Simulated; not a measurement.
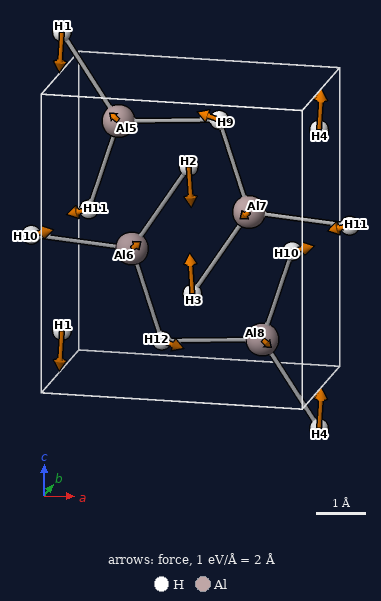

Starting geometry of solid AlH$_{2}$ (a generated structure, set up in Pnma) with the computed forces as orange arrows. The picture is a ball-and-stick view of the cell of the calculation, seen slightly off an axis.

The start is a swapped structure.

Theory: DFT, PAW plane waves, r2SCAN. Settings: plane-wave cutoff 500 eV; k-point mesh 4 × 6 × 3; occupations methfessel paxton; smearing width 0.0293 eV; no spin polarisation; atoms relaxed in a fixed cell; at most 80 steps.

> What follows when this structure is relaxed?

It isn't relaxed: the largest force vector, on H atoms, is 0.45 eV/Å. The final displacements follow the starting forces only in part (cosine between the two patterns 0.68). The largest moves, 1.41 Å, are those of H1, H2, H3 and H4. H3 goes along [−3 0 2]. Largest moves by element: H 1.41 Å, Al 0.44 Å. The cell doesn't change. Some distances before and after: H1–Al8 2.413 → 1.773 Å, Al5–H9 2.133 → 1.785 Å, Al5–H11 2.028 → 1.695 Å, H1–Al5 2.180 → 2.021 Å. New near contacts form: H1–Al8 (2.41 → 1.77 Å), H2–Al7 (2.41 → 1.77 Å), H3–Al6 (2.41 → 1.77 Å), H4–Al5 (2.41 → 1.77 Å). The space group stays Pnma (No. 62). The energy falls by 2.710 eV per cell of the calculation in 14 accepted moves (15 points after the start). Largest force component: 0.45 eV/Å at the start, 0.0021 eV/Å at the end. The line search rejected the trial step at point 13 of the run, counted from 0.

The run behind this (12 atoms in its input) took 2.2 min (wall time) on 2 threads (processor not recorded). Launch command: `dft run input.yaml --threads 2 --pin off --max-ram 3584MiB --backend cpu --events-out ev --progress --plain --runs-dir out`. The program was a development build.
